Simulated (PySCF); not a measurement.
Coordinates of C₃H₇NO₂, SMILES CC(C)[N+](=O)[O-] (Å):

```xyz
13

C     -0.8843    -0.6965    -0.5324
C     -0.0733     0.5245    -0.9148
C      1.4199     0.2645    -0.9893
N     -0.3036     1.6093     0.1131
O     -0.6726     2.6864    -0.2902
O     -0.0832     1.3250     1.2678
H     -0.5657    -1.0724     0.4498
H     -1.9590    -0.4671    -0.4910
H     -0.7314    -1.4870    -1.2811
H     -0.4402     0.9717    -1.8479
H      1.6240    -0.4886    -1.7638
H      1.7897    -0.1125    -0.0249
H      1.9707     1.1808    -1.2470
```

Simulated rotational absorption lines between 26 and 40 GHz at 1.5 K: rigid rotor with the equilibrium constants and dipole of one optimised conformer (PBE0-D3(BJ)/def2-SVP, PySCF 2.14.0), commonest isotopes; no centrifugal distortion, hyperfine structure, internal rotation or nuclear-spin weights; lines within 1 MHz of each other are summed. Lines of different type are drawn apart.

**What are the rotational constants, and what kind of rotor is it?**

Rotational constants A, B, C = 5.191, 2.959, 2.712 GHz; Ray's κ = −0.80, an asymmetric top on the prolate side.

**Assign the strongest lines, as J(Ka,Kc).**

```tsv
GHz	upper	lower	type	relative intensity
27.99	5(0,5)	4(0,4)	a	1.00
27.66	5(1,5)	4(1,4)	a	0.91
28.87	5(1,4)	4(1,3)	a	0.90
33.44	6(0,6)	5(0,5)	a	0.65
28.66	5(2,3)	4(2,2)	a	0.64
28.31	5(2,4)	4(2,3)	a	0.63
```

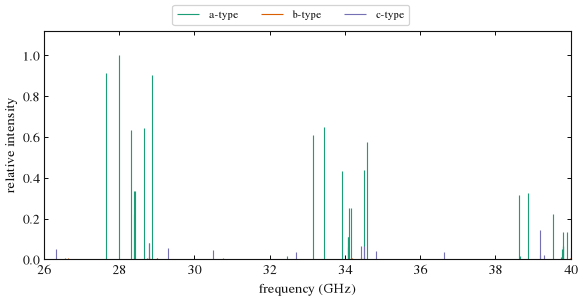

Known limits of this run: coarse grid, loose stop and no frequency check, small forces are noise and the end may be a saddle.

The PBE0-D3(BJ)/def2-SVP geometry optimisation behind this (13 atoms in its input) needed 49 s on one thread of Arm Neoverse V1, with a peak memory of 0.5 GiB. The host was shared, so the time is rough.
